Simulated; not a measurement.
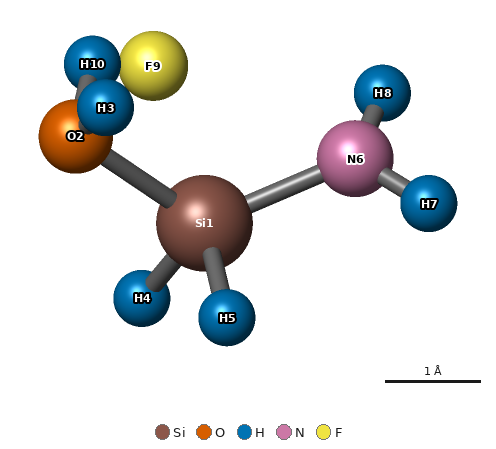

Fig. 1: The input geometry (ball-and-stick view, seen at a tilt; atoms are numbered from 1 in the order of the input). Bond lengths as drawn: H–N 1.02 Å, H–O 0.98 to 1.16 Å, H–Si 1.49 to 1.51 Å, N–Si 1.73 Å and O–Si 1.88 Å.

# Molecular dynamics of SiNH₆OF (part 1 of 5)

- system: SiNH₆OF
- method: RKS BLYP-D4/6-31G*

It belongs to a series of runs on one base structure; here: dynamics from the highest image of the converged band. Figures and captions count atoms from 1; the log counts them from 0 in places.

## The input
```yaml
crystal:
  periodic: [false, false, false]
  atoms:
    - { symbol: Si, position_ang: [-0.038389, -0.210972, 0.023978] }
    - { symbol: O, position_ang: [0.180973, -0.099016, 1.888331] }
    - { symbol: H, position_ang: [-0.675091, -0.206806, 2.35759] }
    - { symbol: H, position_ang: [1.169234, 0.395871, -0.600512] }
    - { symbol: H, position_ang: [-1.082694, 0.885192, -0.018352] }
    - { symbol: "N", position_ang: [-1.017767, -1.477539, -0.620039] }
    - { symbol: H, position_ang: [-1.894879, -1.264308, -1.0928] }
    - { symbol: H, position_ang: [-0.648758, -2.404723, -0.824698] }
    - { symbol: F, position_ang: [1.138171, -1.693754, 0.682212] }
    - { symbol: H, position_ang: [0.753203, -1.093147, 1.695992] }
basis:
  gaussian: { orbitals: "6-31G*" }
hamiltonian:
  xc: blyp
  dispersion: d4
md:
  timestep: 0.5
  n_steps: 92
  ensemble: nve
  temperature: 300.0
  initial_velocities: maxwell_boltzmann
  seed: 10733
```

Launch command:
```bash
dft run input.yaml --threads 1 --pin off --max-ram 2048MiB --backend cpu --events-out ev --progress --plain --runs-dir out
```

## Log
```
Engine: dft, x86_64-unknown-linux-gnu
Functional definition: BLYP
  parameter beta = 0.0042
  parameter a = 0.04918
  parameter b = 0.132
  parameter c = 0.2533
  parameter d = 0.349
  exchange = b88_x(beta = beta)
  correlation = lyp_c(a = a, b = b, c = c, d = d)
925 factors; their error is unknown
mean field evaluation 1: about -14215.9266 eV, gradient 8.2e1 eV
mean field evaluation 2: about -14179.8967 eV, gradient 1.4e2 eV
mean field evaluation 4: about -14227.7443 eV, gradient 1.3e1 eV
mean field evaluation 8: about -14228.0173 eV, gradient 3.0e-1 eV
mean field evaluation 16: about -14227.9588 eV, gradient 5.9e-5 eV
mean field -14227.95877300 eV, -522.8678408509 hartree, gradient 5.9e-5 eV, S^2 0.000000; 0 other end points of the search recorded, 0 dependent functions left out
the calculation of the forces begins
reference -14227.95905823 eV, -522.8678513328 hartree; 22, 22 occupied and 54, 54 virtual orbitals, 925 factors
md step     0: t =     0.00 fs  T =   300.0 K  F+E_penalty+E_count = -14228.31638148 eV  E_kin = 0.310224 eV  conserved = -14228.00615748 eV  (26 SCF iters)
these checks for a lower state are left out or cut short: starts, cluster_reference, orbital_swaps, neighbouring_geometries, increment
925 factors; their error is unknown
mean field -14227.95568761 eV, -522.8677274648 hartree, gradient 4.1e-6 eV, S^2 0.000000; 0 other end points of the search recorded, 0 dependent functions left out
the calculation of the forces begins
reference -14227.95597282 eV, -522.8677379464 hartree; 22, 22 occupied and 54, 54 virtual orbitals, 925 factors
md step     1: t =     0.50 fs  T =   297.4 K  F+E_penalty+E_count = -14228.31367427 eV  E_kin = 0.307545 eV  conserved = -14228.00612922 eV  (29 SCF iters, 3 dispersion substeps)
[... from here on the SCF iterations and repeated set-up lines of each step are left out, up to the last step ...]
md step     2: t =     1.00 fs  T =   290.3 K  F+E_penalty+E_count = -14228.30623021 eV  E_kin = 0.300191 eV  conserved = -14228.00603954 eV  (28 SCF iters, 3 dispersion substeps)
md step     3: t =     1.50 fs  T =   280.0 K  F+E_penalty+E_count = -14228.29548669 eV  E_kin = 0.289559 eV  conserved = -14228.00592766 eV  (28 SCF iters, 3 dispersion substeps)
md step     4: t =     2.00 fs  T =   268.2 K  F+E_penalty+E_count = -14228.28323153 eV  E_kin = 0.277392 eV  conserved = -14228.00583965 eV  (28 SCF iters, 3 dispersion substeps)
md step     5: t =     2.50 fs  T =   256.3 K  F+E_penalty+E_count = -14228.27088059 eV  E_kin = 0.265071 eV  conserved = -14228.00580942 eV  (27 SCF iters, 3 dispersion substeps)
md step     6: t =     3.00 fs  T =   244.8 K  F+E_penalty+E_count = -14228.25895104 eV  E_kin = 0.253108 eV  conserved = -14228.00584352 eV  (29 SCF iters, 3 dispersion substeps)
md step     7: t =     3.50 fs  T =   233.1 K  F+E_penalty+E_count = -14228.24696144 eV  E_kin = 0.241044 eV  conserved = -14228.00591792 eV  (29 SCF iters, 3 dispersion substeps)
md step     8: t =     4.00 fs  T =   220.3 K  F+E_penalty+E_count = -14228.23379668 eV  E_kin = 0.227806 eV  conserved = -14228.00599084 eV  (30 SCF iters, 3 dispersion substeps)
md step     9: t =     4.50 fs  T =   205.3 K  F+E_penalty+E_count = -14228.21835958 eV  E_kin = 0.212340 eV  conserved = -14228.00601996 eV  (29 SCF iters, 3 dispersion substeps)
md step    10: t =     5.00 fs  T =   187.8 K  F+E_penalty+E_count = -14228.20022857 eV  E_kin = 0.194248 eV  conserved = -14228.00598083 eV  (30 SCF iters, 3 dispersion substeps)
md step    11: t =     5.50 fs  T =   168.4 K  F+E_penalty+E_count = -14228.18004350 eV  E_kin = 0.174167 eV  conserved = -14228.00587663 eV  (29 SCF iters, 3 dispersion substeps)
md step    12: t =     6.00 fs  T =   148.6 K  F+E_penalty+E_count = -14228.15945092 eV  E_kin = 0.153711 eV  conserved = -14228.00573981 eV  (29 SCF iters, 3 dispersion substeps)
md step    13: t =     6.50 fs  T =   130.5 K  F+E_penalty+E_count = -14228.14059184 eV  E_kin = 0.134970 eV  conserved = -14228.00562151 eV  (29 SCF iters, 3 dispersion substeps)
md step    14: t =     7.00 fs  T =   115.8 K  F+E_penalty+E_count = -14228.12530963 eV  E_kin = 0.119741 eV  conserved = -14228.00556883 eV  (29 SCF iters, 3 dispersion substeps)
md step    15: t =     7.50 fs  T =   105.2 K  F+E_penalty+E_count = -14228.11442577 eV  E_kin = 0.108825 eV  conserved = -14228.00560103 eV  (29 SCF iters, 3 dispersion substeps)
md step    16: t =     8.00 fs  T =    98.4 K  F+E_penalty+E_count = -14228.10744692 eV  E_kin = 0.101748 eV  conserved = -14228.00569884 eV  (30 SCF iters, 3 dispersion substeps)
md step    17: t =     8.50 fs  T =    93.8 K  F+E_penalty+E_count = -14228.10286324 eV  E_kin = 0.097048 eV  conserved = -14228.00581515 eV  (29 SCF iters, 3 dispersion substeps)
md step    18: t =     9.00 fs  T =    89.9 K  F+E_penalty+E_count = -14228.09887966 eV  E_kin = 0.092982 eV  conserved = -14228.00589780 eV  (26 SCF iters, 3 dispersion substeps)
md step    19: t =     9.50 fs  T =    85.4 K  F+E_penalty+E_count = -14228.09421641 eV  E_kin = 0.088302 eV  conserved = -14228.00591479 eV  (29 SCF iters, 3 dispersion substeps)
md step    20: t =    10.00 fs  T =    80.0 K  F+E_penalty+E_count = -14228.08861346 eV  E_kin = 0.082749 eV  conserved = -14228.00586441 eV  (29 SCF iters, 3 dispersion substeps)
md step    21: t =    10.50 fs  T =    74.5 K  F+E_penalty+E_count = -14228.08285935 eV  E_kin = 0.077086 eV  conserved = -14228.00577340 eV  (29 SCF iters, 3 dispersion substeps)
md step    22: t =    11.00 fs  T =    70.3 K  F+E_penalty+E_count = -14228.07837119 eV  E_kin = 0.072686 eV  conserved = -14228.00568546 eV  (29 SCF iters, 3 dispersion substeps)
md step    23: t =    11.50 fs  T =    68.5 K  F+E_penalty+E_count = -14228.07651831 eV  E_kin = 0.070877 eV  conserved = -14228.00564114 eV  (29 SCF iters, 3 dispersion substeps)
md step    24: t =    12.00 fs  T =    69.9 K  F+E_penalty+E_count = -14228.07798670 eV  E_kin = 0.072326 eV  conserved = -14228.00566096 eV  (30 SCF iters, 3 dispersion substeps)
md step    25: t =    12.50 fs  T =    74.2 K  F+E_penalty+E_count = -14228.08245938 eV  E_kin = 0.076723 eV  conserved = -14228.00573610 eV  (29 SCF iters, 3 dispersion substeps)
md step    26: t =    13.00 fs  T =    80.2 K  F+E_penalty+E_count = -14228.08875440 eV  E_kin = 0.082922 eV  conserved = -14228.00583256 eV  (29 SCF iters, 3 dispersion substeps)
md step    27: t =    13.50 fs  T =    86.5 K  F+E_penalty+E_count = -14228.09535265 eV  E_kin = 0.089445 eV  conserved = -14228.00590719 eV  (30 SCF iters, 3 dispersion substeps)
md step    28: t =    14.00 fs  T =    92.0 K  F+E_penalty+E_count = -14228.10107345 eV  E_kin = 0.095147 eV  conserved = -14228.00592650 eV  (28 SCF iters, 3 dispersion substeps)
md step    29: t =    14.50 fs  T =    96.4 K  F+E_penalty+E_count = -14228.10560201 eV  E_kin = 0.099722 eV  conserved = -14228.00588040 eV  (29 SCF iters, 3 dispersion substeps)
md step    30: t =    15.00 fs  T =   100.4 K  F+E_penalty+E_count = -14228.10963976 eV  E_kin = 0.103851 eV  conserved = -14228.00578912 eV  (29 SCF iters, 3 dispersion substeps)
md step    31: t =    15.50 fs  T =   105.3 K  F+E_penalty+E_count = -14228.11458739 eV  E_kin = 0.108891 eV  conserved = -14228.00569613 eV  (30 SCF iters, 3 dispersion substeps)
md step    32: t =    16.00 fs  T =   112.4 K  F+E_penalty+E_count = -14228.12187168 eV  E_kin = 0.116223 eV  conserved = -14228.00564868 eV  (30 SCF iters, 3 dispersion substeps)
md step    33: t =    16.50 fs  T =   122.4 K  F+E_penalty+E_count = -14228.13221549 eV  E_kin = 0.126541 eV  conserved = -14228.00567474 eV  (30 SCF iters, 3 dispersion substeps)
md step    34: t =    17.00 fs  T =   134.9 K  F+E_penalty+E_count = -14228.14521405 eV  E_kin = 0.139448 eV  conserved = -14228.00576627 eV  (29 SCF iters, 3 dispersion substeps)
md step    35: t =    17.50 fs  T =   148.5 K  F+E_penalty+E_count = -14228.15944987 eV  E_kin = 0.153565 eV  conserved = -14228.00588516 eV  (29 SCF iters, 3 dispersion substeps)
md step    36: t =    18.00 fs  T =   161.6 K  F+E_penalty+E_count = -14228.17307535 eV  E_kin = 0.167092 eV  conserved = -14228.00598311 eV  (26 SCF iters, 3 dispersion substeps)
md step    37: t =    18.50 fs  T =   172.7 K  F+E_penalty+E_count = -14228.18455854 eV  E_kin = 0.178534 eV  conserved = -14228.00602440 eV  (30 SCF iters, 3 dispersion substeps)
md step    38: t =    19.00 fs  T =   181.1 K  F+E_penalty+E_count = -14228.19324290 eV  E_kin = 0.187244 eV  conserved = -14228.00599903 eV  (30 SCF iters, 3 dispersion substeps)
md step    39: t =    19.50 fs  T =   187.2 K  F+E_penalty+E_count = -14228.19950905 eV  E_kin = 0.193585 eV  conserved = -14228.00592363 eV  (29 SCF iters, 3 dispersion substeps)
md step    40: t =    20.00 fs  T =   192.1 K  F+E_penalty+E_count = -14228.20451507 eV  E_kin = 0.198680 eV  conserved = -14228.00583470 eV  (30 SCF iters, 3 dispersion substeps)
md step    41: t =    20.50 fs  T =   197.1 K  F+E_penalty+E_count = -14228.20963497 eV  E_kin = 0.203862 eV  conserved = -14228.00577273 eV  (29 SCF iters, 3 dispersion substeps)
md step    42: t =    21.00 fs  T =   203.1 K  F+E_penalty+E_count = -14228.21582385 eV  E_kin = 0.210057 eV  conserved = -14228.00576729 eV  (30 SCF iters, 3 dispersion substeps)
md step    43: t =    21.50 fs  T =   210.2 K  F+E_penalty+E_count = -14228.22316286 eV  E_kin = 0.217340 eV  conserved = -14228.00582281 eV  (30 SCF iters, 3 dispersion substeps)
md step    44: t =    22.00 fs  T =   217.5 K  F+E_penalty+E_count = -14228.23079338 eV  E_kin = 0.224878 eV  conserved = -14228.00591489 eV  (29 SCF iters, 3 dispersion substeps)
md step    45: t =    22.50 fs  T =   223.7 K  F+E_penalty+E_count = -14228.23729142 eV  E_kin = 0.231290 eV  conserved = -14228.00600151 eV  (29 SCF iters, 3 dispersion substeps)
md step    46: t =    23.00 fs  T =   227.5 K  F+E_penalty+E_count = -14228.24132725 eV  E_kin = 0.235287 eV  conserved = -14228.00604008 eV  (29 SCF iters, 3 dispersion substeps)
md step    47: t =    23.50 fs  T =   228.5 K  F+E_penalty+E_count = -14228.24232151 eV  E_kin = 0.236314 eV  conserved = -14228.00600768 eV  (30 SCF iters, 3 dispersion substeps)
md step    48: t =    24.00 fs  T =   227.1 K  F+E_penalty+E_count = -14228.24078634 eV  E_kin = 0.234872 eV  conserved = -14228.00591479 eV  (30 SCF iters, 3 dispersion substeps)
md step    49: t =    24.50 fs  T =   224.7 K  F+E_penalty+E_count = -14228.23816096 eV  E_kin = 0.232359 eV  conserved = -14228.00580203 eV  (29 SCF iters, 3 dispersion substeps)
md step    50: t =    25.00 fs  T =   222.9 K  F+E_penalty+E_count = -14228.23618670 eV  E_kin = 0.230466 eV  conserved = -14228.00572074 eV  (30 SCF iters, 3 dispersion substeps)
md step    51: t =    25.50 fs  T =   222.8 K  F+E_penalty+E_count = -14228.23611445 eV  E_kin = 0.230408 eV  conserved = -14228.00570680 eV  (29 SCF iters, 3 dispersion substeps)
md step    52: t =    26.00 fs  T =   224.7 K  F+E_penalty+E_count = -14228.23815504 eV  E_kin = 0.232394 eV  conserved = -14228.00576111 eV  (28 SCF iters, 3 dispersion substeps)
md step    53: t =    26.50 fs  T =   227.8 K  F+E_penalty+E_count = -14228.24146465 eV  E_kin = 0.235614 eV  conserved = -14228.00585061 eV  (28 SCF iters, 3 dispersion substeps)
md step    54: t =    27.00 fs  T =   230.9 K  F+E_penalty+E_count = -14228.24464724 eV  E_kin = 0.238718 eV  conserved = -14228.00592883 eV  (27 SCF iters, 3 dispersion substeps)
md step    55: t =    27.50 fs  T =   232.6 K  F+E_penalty+E_count = -14228.24647458 eV  E_kin = 0.240516 eV  conserved = -14228.00595903 eV  (28 SCF iters, 3 dispersion substeps)
md step    56: t =    28.00 fs  T =   232.6 K  F+E_penalty+E_count = -14228.24646626 eV  E_kin = 0.240539 eV  conserved = -14228.00592746 eV  (28 SCF iters, 3 dispersion substeps)
md step    57: t =    28.50 fs  T =   231.4 K  F+E_penalty+E_count = -14228.24510961 eV  E_kin = 0.239264 eV  conserved = -14228.00584601 eV  (28 SCF iters, 3 dispersion substeps)
md step    58: t =    29.00 fs  T =   230.1 K  F+E_penalty+E_count = -14228.24368053 eV  E_kin = 0.237936 eV  conserved = -14228.00574470 eV  (30 SCF iters, 3 dispersion substeps)
md step    59: t =    29.50 fs  T =   230.3 K  F+E_penalty+E_count = -14228.24376568 eV  E_kin = 0.238104 eV  conserved = -14228.00566216 eV  (30 SCF iters, 3 dispersion substeps)
md step    60: t =    30.00 fs  T =   233.1 K  F+E_penalty+E_count = -14228.24665533 eV  E_kin = 0.241024 eV  conserved = -14228.00563136 eV  (30 SCF iters, 3 dispersion substeps)
md step    61: t =    30.50 fs  T =   239.0 K  F+E_penalty+E_count = -14228.25282814 eV  E_kin = 0.247162 eV  conserved = -14228.00566570 eV  (29 SCF iters, 3 dispersion substeps)
md step    62: t =    31.00 fs  T =   247.6 K  F+E_penalty+E_count = -14228.26174459 eV  E_kin = 0.255993 eV  conserved = -14228.00575151 eV  (29 SCF iters, 3 dispersion substeps)
md step    63: t =    31.50 fs  T =   257.4 K  F+E_penalty+E_count = -14228.27206769 eV  E_kin = 0.266216 eV  conserved = -14228.00585134 eV  (30 SCF iters, 3 dispersion substeps)
md step    64: t =    32.00 fs  T =   267.2 K  F+E_penalty+E_count = -14228.28224876 eV  E_kin = 0.276329 eV  conserved = -14228.00592021 eV  (31 SCF iters, 3 dispersion substeps)
md step    65: t =    32.50 fs  T =   275.9 K  F+E_penalty+E_count = -14228.29122729 eV  E_kin = 0.285302 eV  conserved = -14228.00592568 eV  (31 SCF iters, 3 dispersion substeps)
md step    66: t =    33.00 fs  T =   283.4 K  F+E_penalty+E_count = -14228.29892083 eV  E_kin = 0.293055 eV  conserved = -14228.00586614 eV  (30 SCF iters, 3 dispersion substeps)
md step    67: t =    33.50 fs  T =   290.6 K  F+E_penalty+E_count = -14228.30625030 eV  E_kin = 0.300478 eV  conserved = -14228.00577211 eV  (30 SCF iters, 3 dispersion substeps)
md step    68: t =    34.00 fs  T =   298.8 K  F+E_penalty+E_count = -14228.31467300 eV  E_kin = 0.308982 eV  conserved = -14228.00569115 eV  (31 SCF iters, 3 dispersion substeps)
md step    69: t =    34.50 fs  T =   309.2 K  F+E_penalty+E_count = -14228.32545213 eV  E_kin = 0.319789 eV  conserved = -14228.00566322 eV  (31 SCF iters, 3 dispersion substeps)
md step    70: t =    35.00 fs  T =   322.4 K  F+E_penalty+E_count = -14228.33904422 eV  E_kin = 0.333345 eV  conserved = -14228.00569968 eV  (31 SCF iters, 3 dispersion substeps)
md step    71: t =    35.50 fs  T =   337.6 K  F+E_penalty+E_count = -14228.35491910 eV  E_kin = 0.349139 eV  conserved = -14228.00578009 eV  (30 SCF iters, 3 dispersion substeps)
md step    72: t =    36.00 fs  T =   353.9 K  F+E_penalty+E_count = -14228.37186146 eV  E_kin = 0.365994 eV  conserved = -14228.00586728 eV  (30 SCF iters, 3 dispersion substeps)
md step    73: t =    36.50 fs  T =   370.0 K  F+E_penalty+E_count = -14228.38853489 eV  E_kin = 0.382607 eV  conserved = -14228.00592811 eV  (28 SCF iters, 3 dispersion substeps)
md step    74: t =    37.00 fs  T =   384.9 K  F+E_penalty+E_count = -14228.40400243 eV  E_kin = 0.398057 eV  conserved = -14228.00594545 eV  (31 SCF iters, 3 dispersion substeps)
md step    75: t =    37.50 fs  T =   398.5 K  F+E_penalty+E_count = -14228.41800511 eV  E_kin = 0.412085 eV  conserved = -14228.00592039 eV  (31 SCF iters, 3 dispersion substeps)
md step    76: t =    38.00 fs  T =   411.1 K  F+E_penalty+E_count = -14228.43095384 eV  E_kin = 0.425086 eV  conserved = -14228.00586750 eV  (31 SCF iters, 3 dispersion substeps)
md step    77: t =    38.50 fs  T =   423.4 K  F+E_penalty+E_count = -14228.44369096 eV  E_kin = 0.437879 eV  conserved = -14228.00581149 eV  (31 SCF iters, 3 dispersion substeps)
md step    78: t =    39.00 fs  T =   436.4 K  F+E_penalty+E_count = -14228.45709950 eV  E_kin = 0.451320 eV  conserved = -14228.00577995 eV  (31 SCF iters, 3 dispersion substeps)
md step    79: t =    39.50 fs  T =   450.5 K  F+E_penalty+E_count = -14228.47166974 eV  E_kin = 0.465876 eV  conserved = -14228.00579393 eV  (31 SCF iters, 3 dispersion substeps)
md step    80: t =    40.00 fs  T =   465.5 K  F+E_penalty+E_count = -14228.48717274 eV  E_kin = 0.481315 eV  conserved = -14228.00585797 eV  (31 SCF iters, 3 dispersion substeps)
md step    81: t =    40.50 fs  T =   480.3 K  F+E_penalty+E_count = -14228.50260410 eV  E_kin = 0.496651 eV  conserved = -14228.00595272 eV  (31 SCF iters, 3 dispersion substeps)
md step    82: t =    41.00 fs  T =   493.6 K  F+E_penalty+E_count = -14228.51649170 eV  E_kin = 0.510451 eV  conserved = -14228.00604048 eV  (31 SCF iters, 3 dispersion substeps)
md step    83: t =    41.50 fs  T =   504.2 K  F+E_penalty+E_count = -14228.52748124 eV  E_kin = 0.521399 eV  conserved = -14228.00608199 eV  (31 SCF iters, 3 dispersion substeps)
md step    84: t =    42.00 fs  T =   511.5 K  F+E_penalty+E_count = -14228.53493905 eV  E_kin = 0.528882 eV  conserved = -14228.00605700 eV  (31 SCF iters, 3 dispersion substeps)
md step    85: t =    42.50 fs  T =   515.7 K  F+E_penalty+E_count = -14228.53925685 eV  E_kin = 0.533280 eV  conserved = -14228.00597733 eV  (31 SCF iters, 3 dispersion substeps)
md step    86: t =    43.00 fs  T =   518.1 K  F+E_penalty+E_count = -14228.54166958 eV  E_kin = 0.535788 eV  conserved = -14228.00588133 eV  (30 SCF iters, 3 dispersion substeps)
md step    87: t =    43.50 fs  T =   520.1 K  F+E_penalty+E_count = -14228.54366372 eV  E_kin = 0.537850 eV  conserved = -14228.00581410 eV  (30 SCF iters, 3 dispersion substeps)
md step    88: t =    44.00 fs  T =   522.7 K  F+E_penalty+E_count = -14228.54628797 eV  E_kin = 0.540486 eV  conserved = -14228.00580225 eV  (30 SCF iters, 3 dispersion substeps)
md step    89: t =    44.50 fs  T =   526.0 K  F+E_penalty+E_count = -14228.54974125 eV  E_kin = 0.543900 eV  conserved = -14228.00584157 eV  (30 SCF iters, 3 dispersion substeps)
md step    90: t =    45.00 fs  T =   529.5 K  F+E_penalty+E_count = -14228.55343072 eV  E_kin = 0.547527 eV  conserved = -14228.00590354 eV  (30 SCF iters, 3 dispersion substeps)
md step    91: t =    45.50 fs  T =   532.3 K  F+E_penalty+E_count = -14228.55640802 eV  E_kin = 0.550455 eV  conserved = -14228.00595282 eV  (30 SCF iters, 3 dispersion substeps)
these checks for a lower state are left out or cut short: starts, cluster_reference, orbital_swaps, neighbouring_geometries, increment
925 factors; their error is unknown
mean field -14228.19462515 eV, -522.8765082576 hartree, gradient 4.6e-6 eV, S^2 0.000000; 0 other end points of the search recorded, 0 dependent functions left out
the calculation of the forces begins
reference -14228.19490942 eV, -522.8765187045 hartree; 22, 22 occupied and 54, 54 virtual orbitals, 925 factors
925 factors; their error is unknown
mean field evaluation 736: about -14228.1946 eV, gradient 1.1e-5 eV
mean field -14228.19462515 eV, -522.8765082576 hartree, gradient 1.1e-5 eV, S^2 0.000000; 1 other end points of the search recorded, 0 dependent functions left out
the calculation of the forces begins
reference -14228.19490942 eV, -522.8765187045 hartree; 22, 22 occupied and 54, 54 virtual orbitals, 925 factors
md step    92: t =    46.00 fs  T =   533.8 K  F+E_penalty+E_count = -14228.55791237 eV  E_kin = 0.551947 eV  conserved = -14228.00596510 eV  (27 SCF iters, 3 dispersion substeps)
```

Run time: the BLYP-D4/6-31G* dynamics run behind this (10 atoms in its input) took 5.1 min of wall time on one thread of Intel Xeon Platinum 8259CL (Skylake/Cascade Lake), with a peak memory of 0.13 GiB. The host was shared with other jobs. The program was a development build.
